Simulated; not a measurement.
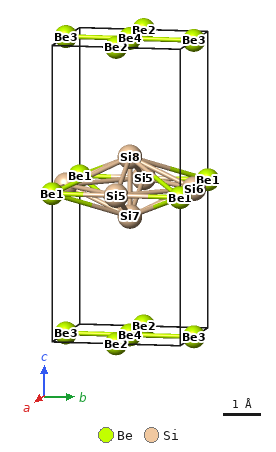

Crystalline BeSi (a generated structure, set up in P4/mmm) (coarse preliminary run), before the relaxation. The picture is a ball-and-stick view of the cell of the calculation, seen slightly off an axis.

Theory: DFT PBE, scalar-relativistic, plane waves, PAW.

Input file:
```yaml
crystal:
  lattice:
    - [3.59134178, 0.0, 0.0]
    - [0.0, 3.59134178, 0.0]
    - [0.0, 0.0, 8.20628426]
  atoms:
    - { symbol: Be, position: [0.0, 0.0, 0.5] }
    - { symbol: Be, position: [0.0, 0.5, 0.0] }
    - { symbol: Be, position: [0.5, 0.0, 0.0] }
    - { symbol: Be, position: [0.5, 0.5, 0.0] }
    - { symbol: Si, position: [0.0, 0.5, 0.5] }
    - { symbol: Si, position: [0.5, 0.0, 0.5] }
    - { symbol: Si, position: [0.5, 0.5, 0.39948165] }
    - { symbol: Si, position: [0.5, 0.5, 0.60051835] }
basis:
  ecutwfc: 420
kpoints:
  mp_grid: { grid: [6, 6, 2] }
hamiltonian:
  xc: pbe
scf:
  occupations: { method: gaussian, width: 0.1 }
  lower_state_search: "off"
output:
  forces: true
  stress: true
  eigenvalues: true
relax:
  adjacent_minimum: "off"
  f_tol: 0.04
  max_steps: 70
  cell: { stress_tol: 0.4 }
```

Run as
```bash
dft run input.yaml --threads 1 --pin off --max-ram 2560MiB --backend cpu --events-out ev --progress --plain --runs-dir out
```

**What does the optimiser find from here?**

After 8 accepted moves (9 points after the start) the energy has fallen by 23.628 eV per cell of the calculation. The largest force component goes from 37 to 0.034 eV/Å. The pressure goes from 100.27 to 0.23 GPa. At 1 point the geometry stayed and the basis and grid were re-selected for the new cell (energy shift of 27.8 meV per cell of the calculation at most each time). The largest moves relative to the cell, 0.85 Å, are those of Si7 and Si8. Si7 goes along −c. Be stays in place. The drawn cell changes as follows: a = b 3.591 → 4.169 Å (+16.1 %), c 8.206 → 7.279 Å (−11.3 %); the volume changes by +19.5 %. Some distances before and after: Si7–Si8 1.650 → 3.162 Å, Be4–Si7 3.278 → 2.058 Å, Be1–Si7 2.670 → 3.345 Å, Si5–Si7 1.976 → 2.616 Å. New near contacts form, among them: Be4–Si7 (3.28 → 2.06 Å), Be4–Si8 (3.28 → 2.06 Å). Near contacts open, among them: Si7–Si8 (1.65 → 3.16 Å). Bond angles that change, for instance: Si7–Si6–Si7 130.7° → 105.6°, Si5–Si8–Si6 80.0° → 68.6°. The space group stays P4/mmm (No. 123).

Final geometry:

```
CELL_PARAMETERS angstrom
4.16928 0.00000 0.00000
0.00000 4.16928 0.00000
0.00000 0.00000 7.27853
ATOMIC_POSITIONS crystal
Be 0.00000 0.00000 0.50000
Be 0.00000 0.50000 0.00000
Be 0.50000 0.00000 0.00000
Be 0.50000 0.50000 0.00000
Si 0.00000 0.50000 0.50000
Si 0.50000 0.00000 0.50000
Si 0.50000 0.50000 0.28278
Si 0.50000 0.50000 0.71722
```

After the run, drawn alike:

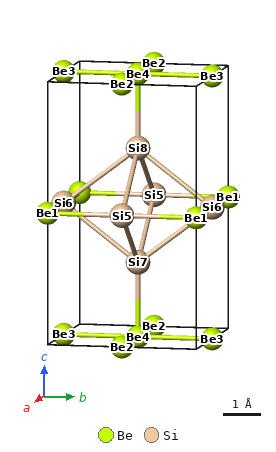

Limits of the set-up: the k-point mesh may be coarse for a cell with partly filled bands.

The PBE cell relaxation behind this (8 atoms in its input) took 18 s of wall time on one thread of Intel Xeon 6985P-C (Granite Rapids), with a peak memory of 0.41 GiB. The host was shared, so the time is rough. The program was a development build.
